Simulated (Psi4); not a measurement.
# One shape, several levels: doublet CH7BGe+

Aim: a comparison of 3 runs (UB3LYP/6-31G*, UHSE06/def2-SVP, UTPSSh/def2-SVP) of doublet CH7BGe+. 

The calculation is run with Psi4 1.11.

**1. The structure to begin with**

CH7BGe+: 10 atoms, total charge +1, spin state doublet. As SMILES of the parent species, `C[BH][GeH3]`. The coordinates come from a PBE0-D4/def2-TZVP relaxation. That shape belongs to the parent species and isn't relaxed for this state.

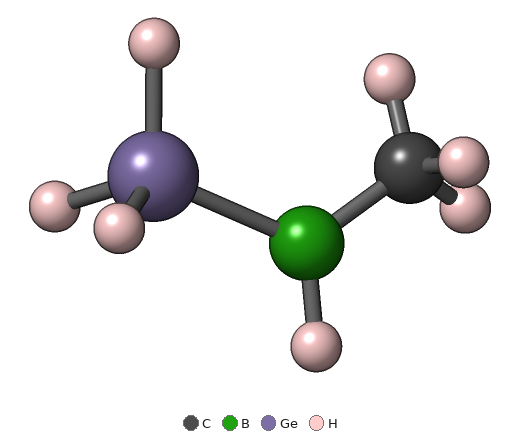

The structure, seen from a chosen angle (carbon dark grey, boron green, germanium purple, hydrogen pink).

**2. Energy and gradient at UB3LYP/6-31G(d) (spherical functions) (run 1)**

The input, input.dat:

```
memory 1600 MB

molecule {
  1 2
  C     -1.211300     0.848000    -0.579700
  B     -0.013900    -0.123000    -0.719700
  Ge     1.111300    -0.784600     0.881600
  H     -1.972600     0.748500    -1.357000
  H     -0.747300     1.837300    -0.749600
  H     -1.677100     0.898700     0.405800
  H      0.326000    -0.481700    -1.813000
  H      0.918400    -2.307400     1.048300
  H      0.729200    -0.128900     2.224000
  H      2.620500    -0.558300     0.662100
  symmetry c1
}

set {
  reference            uks
  puream               true
  e_convergence        1e-09
  d_convergence        1e-08
  scf_type             pk
  dft_radial_points    99
  dft_spherical_points 590
  maxiter              100
}

gradient("b3lyp/6-31G*")
print_variables()
```

On the command line:

```sh
$ psi4 input.dat output.dat -n 1
```

output.dat:

```text
[...]
  Running in c1 symmetry.
[...]
  Nuclear repulsion =  160.491315919786956
[...]
  Multiplicity = 2
[...]
  Nalpha       = 25
  Nbeta        = 24
[...]
    Number of basis functions: 74
[...]
   @UKS iter   1: -2141.95979137635504   -1.76329e+00   3.70539e-02 DIIS/ADIIS
[...]
   @UKS iter  16: -2143.54176171553308   -4.09273e-12   7.22543e-09 DIIS
[...]
   @S^2 Observed:                7.519086612E-01
[...]
    Orbital Energies [Eh]
    ---------------------
    Alpha Occupied:
       1A   -398.965186     2A    -50.044058     3A    -44.569316
       4A    -44.566698     5A    -44.566517     6A    -10.382447
       7A     -7.042394     8A     -6.473500     9A     -4.649384
      10A     -4.641080    11A     -4.640613    12A     -1.452248
      13A     -1.448899    14A     -1.448472    15A     -1.441879
      16A     -1.441841    17A     -0.934198    18A     -0.810655
      19A     -0.705665    20A     -0.641229    21A     -0.619104
      22A     -0.583170    23A     -0.556948    24A     -0.546763
      25A     -0.544696
    Alpha Virtual:
[...]
  @UKS Final Energy: -2143.54176171553308
   => Energetics <=
    Nuclear Repulsion Energy =            160.4913159197869561
    One-Electron Energy =               -3289.7795042198586088
    Two-Electron Energy =                1058.8534752584268972
    DFT Exchange-Correlation Energy =     -73.1070486738881584
    Empirical Dispersion Energy =           0.0000000000000000
    VV10 Nonlocal Energy =                  0.0000000000000000
    Total Energy =                      -2143.5417617155330845
[...]
 Multipole Moments:
 ------------------------------------------------------------------------------------
     Multipole            Electronic (a.u.)      Nuclear  (a.u.)        Total (a.u.)
 ------------------------------------------------------------------------------------
 L = 1.  Multiply by 2.5417464519 to convert [e a0] to [Debye]
 Dipole X            :          6.9158190           -7.7694069           -0.8535879
 Dipole Y            :         -5.0771973            5.6994566            0.6222593
 Dipole Z            :          4.4215403           -5.3471853           -0.9256450
 Magnitude           :                                                    1.4045062
[...]
  -Total Gradient:
     Atom            X                  Y                   Z
    ------   -----------------  -----------------  -----------------
       1       -0.024440387582     0.003978919230    -0.025105599698
       2        0.053755106584    -0.030728666641     0.054302619322
       3       -0.037843089210     0.022601899754    -0.052425780953
       4        0.003254191074     0.011084089924     0.006041224692
       5       -0.003225865900    -0.003011439942    -0.001458913386
       6        0.007354631530    -0.003834216943    -0.001849881531
       7       -0.018061537848     0.011760598205    -0.007443491373
       8        0.009053877878     0.001815853216     0.010583069164
       9        0.009013340218    -0.007535802775     0.005449880816
      10        0.001138724981    -0.006129365904     0.011906741078
[...]
```

It took 30 s on 1 thread of Intel Xeon 6975P-C (Granite Rapids), shared host; peak memory 1.2 GiB.

**3. The energy at UHSE06/def2-SVP (run 2)**

The input, input.in:

```
memory 1600 MB

molecule {
  1 2
  C     -1.211300     0.848000    -0.579700
  B     -0.013900    -0.123000    -0.719700
  Ge     1.111300    -0.784600     0.881600
  H     -1.972600     0.748500    -1.357000
  H     -0.747300     1.837300    -0.749600
  H     -1.677100     0.898700     0.405800
  H      0.326000    -0.481700    -1.813000
  H      0.918400    -2.307400     1.048300
  H      0.729200    -0.128900     2.224000
  H      2.620500    -0.558300     0.662100
  symmetry c1
  no_reorient
  no_com
}

set basis def2-SVP
set reference uks
set puream true
set e_convergence 1e-09
set d_convergence 1e-08
set scf_type pk
set dft_radial_points 99
set dft_spherical_points 590
set maxiter 100

result, w = energy("hse06", return_wfn=True)
oeprop(w, "WIBERG_LOWDIN_INDICES", "MULLIKEN_CHARGES", "LOWDIN_CHARGES")
print_variables()
```

On the command line:

```sh
$ psi4 input.in input.out -n 1
```

input.out:

```text
[...]
  Running in c1 symmetry.
[...]
  Nuclear repulsion =  160.491315919786956
[...]
  Multiplicity = 2
[...]
  Nalpha       = 25
  Nbeta        = 24
[...]
    Number of basis functions: 95
[...]
   @UKS iter   1: -2141.60826702198801   -1.75664e+00   2.55829e-02 ADIIS/DIIS
[...]
   @UKS iter  15: -2143.10853603414034   -1.00044e-11   6.76966e-09 DIIS
[...]
   @S^2 Observed:                7.526622090E-01
[...]
    Orbital Energies [Eh]
    ---------------------
    Alpha Occupied:
       1A   -399.287118     2A    -50.122141     3A    -44.610961
       4A    -44.608234     5A    -44.608057     6A    -10.425173
       7A     -7.072015     8A     -6.505893     9A     -4.665920
      10A     -4.656957    11A     -4.656493    12A     -1.459321
      13A     -1.455717    14A     -1.455340    15A     -1.448305
      16A     -1.448279    17A     -0.931891    18A     -0.808222
      19A     -0.700968    20A     -0.638342    21A     -0.614670
      22A     -0.579730    23A     -0.549813    24A     -0.542588
      25A     -0.539577
    Alpha Virtual:
[...]
  @UKS Final Energy: -2143.10853603414034
   => Energetics <=
    Nuclear Repulsion Energy =            160.4913159197869561
    One-Electron Energy =               -3290.3328957527141938
    Two-Electron Energy =                1055.7575583447655845
    DFT Exchange-Correlation Energy =     -69.0245145459784197
    Empirical Dispersion Energy =           0.0000000000000000
    VV10 Nonlocal Energy =                  0.0000000000000000
    Total Energy =                      -2143.1085360341403430
[...]
 Multipole Moments:
 ------------------------------------------------------------------------------------
     Multipole            Electronic (a.u.)      Nuclear  (a.u.)        Total (a.u.)
 ------------------------------------------------------------------------------------
 L = 1.  Multiply by 2.5417464519 to convert [e a0] to [Debye]
 Dipole X            :        -53.3371933           53.7086621            0.3714688
 Dipole Y            :         38.7152391          -38.9774911           -0.2622519
 Dipole Z            :        -40.7358815           40.7332356           -0.0026459
 Magnitude           :                                                    0.4547221
[...]
  Mulliken Charges: (a.u.)
   Center  Symbol    Alpha    Beta     Spin     Total
       1     C     3.10713  3.07265  0.03448 -0.17978
       2     B     2.63674  2.27778  0.35895  0.08548
       3    GE    16.02359 15.70461  0.31898  0.27180
       4     H     0.44120  0.38887  0.05233  0.16992
       5     H     0.42093  0.42088  0.00005  0.15819
       6     H     0.44199  0.41790  0.02409  0.14010
       7     H     0.47657  0.37735  0.09922  0.14608
       8     H     0.48134  0.44154  0.03980  0.07712
       9     H     0.48919  0.45144  0.03775  0.05938
      10     H     0.48131  0.44698  0.03433  0.07170
[...]
```

Run time: 76 s. Hardware: 1 thread of Intel Xeon 6975P-C (Granite Rapids), shared host; peak memory 0.88 GiB.

**4. A single-point energy at UTPSSh/def2-SVP (run 3)**

The input, input.json:

```json
{
 "schema_name": "qcschema_input",
 "schema_version": 1,
 "molecule": {
  "schema_name": "qcschema_molecule",
  "schema_version": 2,
  "symbols": ["C", "B", "Ge", "H", "H", "H", "H", "H", "H", "H"],
  "geometry": [-2.28902525, 1.60248775, -1.09547423, -0.02626719, -0.23243631, -1.36003589, 2.10005264, -1.48267912, 1.66598255, -3.72767375, 1.41446, -2.56435835, -1.41219233, 3.47199381, -1.4165387, -3.16925968, 1.69829687, 0.76685086, 0.61605072, -0.91028107, -3.42607346, 1.73552447, -4.36035406, 1.9809999, 1.37798829, -0.2435857, 4.2027509, 4.95202731, -1.0550341, 1.25118767],
  "molecular_charge": 1,
  "molecular_multiplicity": 2,
  "fix_symmetry": "c1",
  "fix_com": true,
  "fix_orientation": true
 },
 "driver": "energy",
 "model": {
  "method": "tpssh",
  "basis": "def2-SVP"
 },
 "keywords": {
  "reference": "uks",
  "puream": true,
  "e_convergence": 1e-09,
  "d_convergence": 1e-08,
  "scf_type": "pk",
  "dft_radial_points": 99,
  "dft_spherical_points": 590,
  "maxiter": 100,
  "scf_properties": ["WIBERG_LOWDIN_INDICES", "MAYER_INDICES", "DIPOLE"]
 }
}
```

On the command line:

```sh
$ psi4 --qcschema input.json -n 1 --memory 1600MB
```

stdout:

```text
[...]
  Running in c1 symmetry.
[...]
  Nuclear repulsion =  160.491316113330925
[...]
  Multiplicity = 2
[...]
  Nalpha       = 25
  Nbeta        = 24
[...]
    Number of basis functions: 95
[...]
   @UKS iter   1: -2141.91883156012454   -1.63409e+00   2.59953e-02 DIIS/ADIIS
[...]
   @UKS iter  16: -2143.45521978757006   -1.54614e-11   7.79101e-09 DIIS
[...]
   @S^2 Observed:                7.529559973E-01
[...]
    Orbital Energies [Eh]
    ---------------------
    Alpha Occupied:
       1A   -398.659970     2A    -49.800823     3A    -44.307565
       4A    -44.304836     5A    -44.304636     6A    -10.335151
       7A     -6.996798     8A     -6.384302     9A     -4.558178
      10A     -4.549306    11A     -4.548821    12A     -1.391602
      13A     -1.388191    14A     -1.387687    15A     -1.380612
      16A     -1.380586    17A     -0.909979    18A     -0.789753
      19A     -0.687597    20A     -0.626294    21A     -0.604194
      22A     -0.568195    23A     -0.543914    24A     -0.535046
      25A     -0.532737
    Alpha Virtual:
[...]
  @UKS Final Energy: -2143.45521978757006
   => Energetics <=
    Nuclear Repulsion Energy =            160.4913161133309245
    One-Electron Energy =               -3290.0007814339014658
    Two-Electron Energy =                1067.9627614566627472
    DFT Exchange-Correlation Energy =     -81.9085159236624349
    Empirical Dispersion Energy =           0.0000000000000000
    VV10 Nonlocal Energy =                  0.0000000000000000
    Total Energy =                      -2143.4552197875705133
[...]
 Multipole Moments:
 ------------------------------------------------------------------------------------
     Multipole            Electronic (a.u.)      Nuclear  (a.u.)        Total (a.u.)
 ------------------------------------------------------------------------------------
 L = 1.  Multiply by 2.5417464519 to convert [e a0] to [Debye]
 Dipole X            :        -53.3681291           53.7086621            0.3405330
 Dipole Y            :         38.7335907          -38.9774911           -0.2439004
 Dipole Z            :        -40.7518558           40.7332356           -0.0186202
 Magnitude           :                                                    0.4192813
[...]
```

The result, in JSON:

```text
{
 "driver": "energy",
 "model": {
  "method": "tpssh",
  "basis": "def2-SVP"
 },
 "success": true,
 "return_result": -2143.45521978757,
 "properties": {
  "calcinfo_nbasis": 95,
  "calcinfo_nmo": 95,
  "calcinfo_nalpha": 25,
  "calcinfo_nbeta": 24,
  "calcinfo_natom": 10,
  "nuclear_repulsion_energy": 160.49131611333092,
  "return_energy": -2143.45521978757,
  "scf_one_electron_energy": -3290.0007814339015,
  "scf_two_electron_energy": 1067.9627614566627,
  "scf_xc_energy": -81.90851592366243,
  "scf_dipole_moment": [0.3405329874037051, -0.24390041118992656, -0.018620241513218616],
  "scf_total_energy": -2143.45521978757,
  "scf_iterations": 16
 }
}
```

Wall time 95 s (1 thread of Intel Xeon 6975P-C (Granite Rapids), shared host); peak memory 0.89 GiB.

**5. All runs side by side**

```tsv
run	level	task	energy (Eh)	HOMO energy (eV)	LUMO energy (eV)	⟨S²⟩	wall time
1	UB3LYP/6-31G* (spherical functions)	gradient	-2143.541762	-14.63	-12.26	0.752	30 s
2	UHSE06/def2-SVP	energy	-2143.108536	-14.45	-12.44	0.753	76 s
3	UTPSSh/def2-SVP	energy	-2143.455220	-14.28	-12.47	0.753	95 s
```

**6. Results**

| quantity | value |
| --- | --- |
| run 3: total energy | -2143.45522 Eh |
| run 3: HOMO energy (highest over α and β) | -14.28 eV |
| run 3: LUMO energy (lowest over α and β) | -12.47 eV |
| run 3: ⟨S²⟩ | 0.753 |

In words: Totals of different functionals can't be ranked against each other. All runs together took 3.3 min, the longest 95 s.
